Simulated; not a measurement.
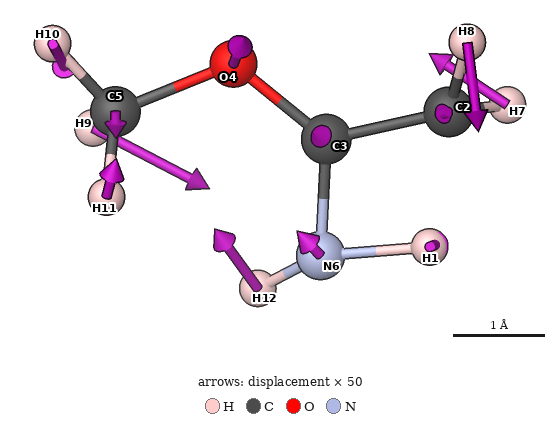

This is a saddle-point search of C3H7NO. The starting structure is drawn; purple arrows show the displacements, magnified 50 times. The two geometries are superimposed by the best rigid fit.

The picture is a ball-and-stick view, seen at a tilt.

The reaction that was planned forms H1–N6 and breaks H1–C2 (atoms numbered from 1 in input order).

These are results of RKS PBE0-D4/def2-TZVP, not measurements.

The input:
```yaml
crystal:
  periodic: [false, false, false]
  atoms:
    - {symbol: H, position_ang: [-0.451799, -1.804305, -0.756322]}
    - {symbol: C, position_ang: [1.039478, -1.481089, -0.697508]}
    - {symbol: C, position_ang: [0.232837, -0.390773, -0.245802]}
    - {symbol: O, position_ang: [0.671529, 0.700572, 0.356733]}
    - {symbol: C, position_ang: [-0.272968, 1.553649, 0.969652]}
    - {symbol: N, position_ang: [-1.035782, -0.717066, -0.439009]}
    - {symbol: H, position_ang: [1.109249, -1.514398, -1.792898]}
    - {symbol: H, position_ang: [1.990205, -1.694029, -0.194822]}
    - {symbol: H, position_ang: [-0.776782, 2.188597, 0.222378]}
    - {symbol: H, position_ang: [0.278562, 2.197654, 1.666221]}
    - {symbol: H, position_ang: [-1.028875, 0.967713, 1.518094]}
    - {symbol: H, position_ang: [-1.755554, -0.006524, -0.606618]}
basis:
  gaussian: {orbitals: def2-TZVP}
hamiltonian: {xc: pbe0, dispersion: d4}
saddle:
  f_tol: 0.01
  max_steps: 50
  order_check: false
  mode_guess:
    - [-0.7388, 0.3708, -0.0277]
    - [0.2701, 0.1505, 0.0336]
    - [0.2086, -0.0775, 0.0059]
    - [0.0032, -0.0134, 0.0442]
    - [-0.0091, -0.0185, 0.0097]
    - [0.1260, -0.1741, 0.0169]
    - [-0.0772, -0.1282, 0.0254]
    - [0.1818, 0.0938, 0.0011]
    - [0.0056, -0.0076, -0.0002]
    - [-0.0106, -0.0029, 0.0017]
    - [-0.0120, -0.0005, 0.0131]
    - [0.0524, -0.1924, -0.1235]
```

**Which element moves most?**

Hydrogen: up to 0.029 Å, against 0.015 Å for oxygen.

**What happened in the run?**

H9 moves most after the best rigid fit: 0.029 Å. Largest moves by element: H 0.029 Å, O 0.015 Å, N 0.009 Å, C 0.007 Å. Some distances before and after: C2–H7 1.098 → 1.089 Å, O4–C5 1.413 → 1.420 Å, N6–H12 1.025 → 1.020 Å. The search converged after 9 steps with a largest force component of 0.00075 eV/Å and a curvature of −18.49 eV/Å² along the mode that it followed.

Cost: the run behind this (12 atoms in its input) took 72 s on 4 threads (processor not recorded). The program was a development build.
